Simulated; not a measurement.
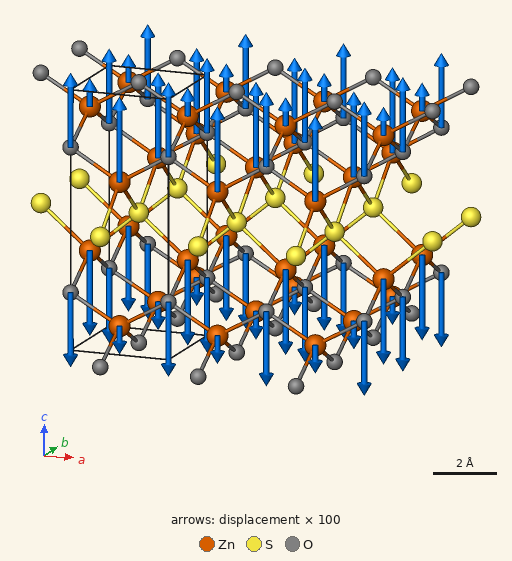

This is a relaxation of crystalline Zn$_{4}$SO$_{3}$ (a generated structure, set up in P-4m2). The starting structure is drawn; blue arrows show the displacements (the part carried along by the change of the cell is left out), 100 times their true length.

A ball-and-stick model of the cell of the calculation, repeated 3 × 2 × 1 with one cell outlined, seen slightly off an axis.

Theory: DFT PBE, scalar-relativistic, plane waves, PAW. (plane-wave cutoff 420 eV; k-point mesh 10 × 10 × 4; occupations gaussian; smearing width 0.01 eV; no spin polarisation; cell relaxed at fixed volume; force threshold 0.01 eV/Å; at most 30 steps)

Q: What happened in the run?

A: Over 5 accepted moves (8 points after the start) the energy falls by 1.9 meV per atom. Largest force component: 0.029 eV/Å at the start, 0.00038 eV/Å at the end. Pressure: 17.71 GPa at the start and 16.26 GPa at the end. The line search rejected the trial step at point 3 of the run. At 2 points the geometry stayed and the basis and grid were re-selected for the new cell (energy shift of 0.3 meV per atom at most each time). The largest moves relative to the cell, 0.028 Å, are those of Zn atoms. Largest moves by element: Zn 0.028 Å, O 0.025 Å. S stays in place. The drawn cell changes at constant volume: a = b 3.378 → 3.451 Å (+2.2 %), c 8.630 → 8.266 Å (−4.2 %). Some distances before and after: O–Zn 1.957 → 1.967 Å, O–Zn 1.940 → 1.948 Å, S–Zn 2.204 → 2.213 Å. Among the angles between lasting bonds that change: Zn–O–Zn 121.1° → 125.0°, O–Zn–O 121.1° → 125.0°, Zn–O–Zn 119.3° → 122.6°. The space group stays P-4m2 (No. 115). The run took 33 s on 4 threads of Intel(R) Xeon(R) 6975P-C (Granite Rapids) (shared host), peak memory 0.57 GiB.
